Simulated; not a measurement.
# Neighbours in GeF₂, shell by shell

GeF₂, trigonal, space group P3̄m1 (No. 164); a = 3.538 Å and c = 4.809 Å. This is the relaxed structure, by PBEsol.

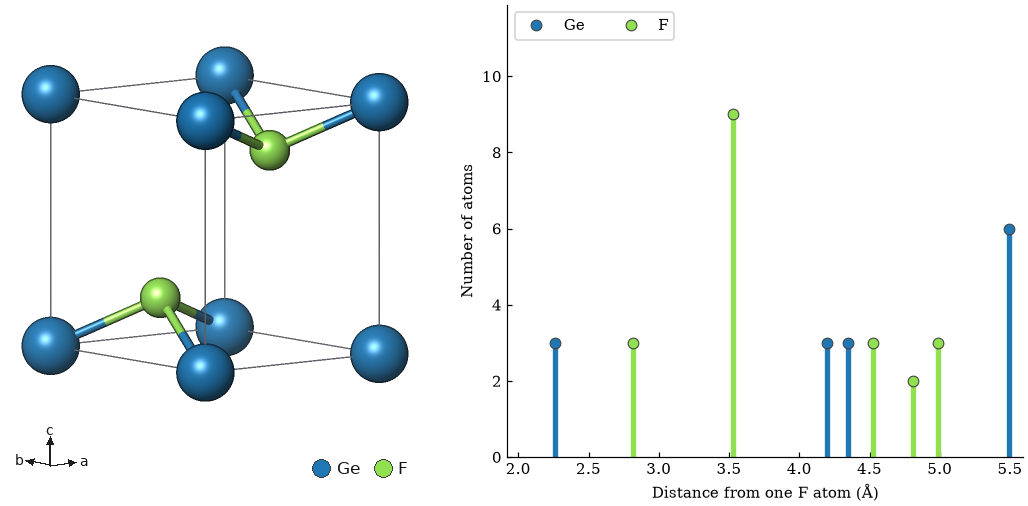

Counting outward from one F, the atoms come in shells: 3 Ge at 2.26 Å, 3 F at 2.82 Å, 9 F at 3.53 Å and 3 Ge at 4.20 Å. A pair distribution function has its peaks at these distances, each broadened by the atoms' motion. The nearest other F atoms lie 2.82 Å away, 1.25 times as far as the first shell.

| distance (Å) | element | atoms |
| --- | --- | --- |
| 2.261 | Ge | 3 |
| 2.818 | F | 3 |
| 3.532 | F | 9 |
| 4.199 | Ge | 3 |
| 4.348 | Ge | 3 |
| 4.523 | F | 3 |
| 4.809 | F | 2 |
| 4.991 | F | 3 |
| 5.490 | Ge | 6 |

This arrangement was built for the calculation; it isn't taken from a measured crystal.

Cost of the run (cell relaxation, PBEsol, GeF2, 3 atoms, k-mesh 9×9×6, cutoff 420 eV): 30 s of wall time on 4 threads of AMD EPYC 7R13 (Zen 3), shared host.
